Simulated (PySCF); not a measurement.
```xyz
10
charge 0, multiplicity 1
B     1.3758    0.5003    0.1434
C     0.1335   -0.4143   -0.0615
C    -1.1667   -0.0495    0.6426
H     2.4392    0.1826   -0.3439
H     1.3168    1.5444    0.7582
H    -0.0034   -0.4438   -1.1645
H     0.4407   -1.4559    0.1589
H    -1.0445   -0.0624    1.7369
H    -1.9872   -0.7415    0.3957
H    -1.4970    0.9650    0.3699
```

What structure does this define?

Formula C₂H₇B. As SMILES it reads `BCC`. It has no ring. Among its groups: B–H bond. Coordination: 1 B trigonal planar; 2 C tetrahedral.

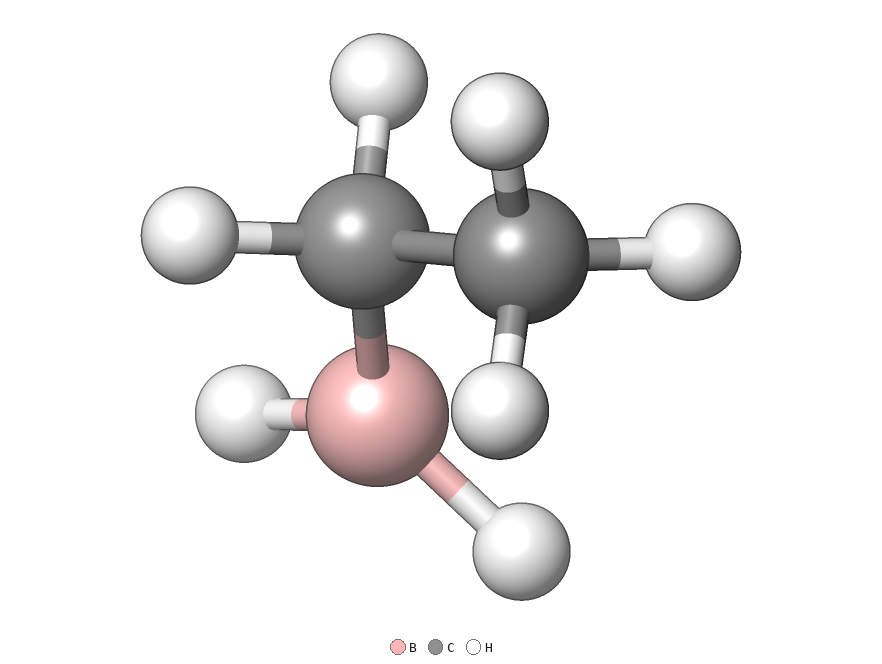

The picture comes from a calculation with PySCF.

Run time: the LDA/pcSseg-2 NMR shielding run behind this (10 atoms in its input) needed 18 s (wall time) on one thread of Arm Neoverse V1, with a peak memory of 0.79 GiB. The host was shared with other jobs.
